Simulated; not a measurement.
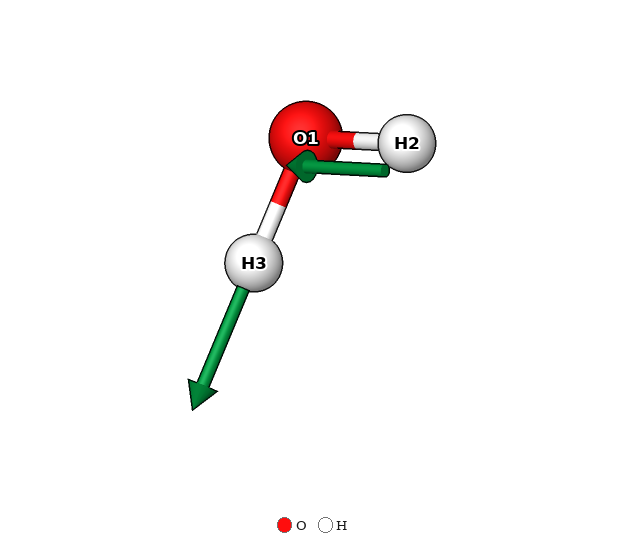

The arrows show one normal mode. Harmonic vibrations computed with RKS PBE0-D4/def2-TZVP at a stationary point of the same level.

Describe the motion.

Mostly out-of-phase stretching of 2 O–H bonds.

At what wavenumber does it lie?

3959 cm⁻¹; it is mode 3 of 3 counted from the lowest.

The PBE0-D4/def2-TZVP vibrational analysis behind this (3 atoms in its input) took 0.9 s of wall time on 4 threads of Arm Neoverse N1. The host was shared, so the time is rough. The program was a development build.
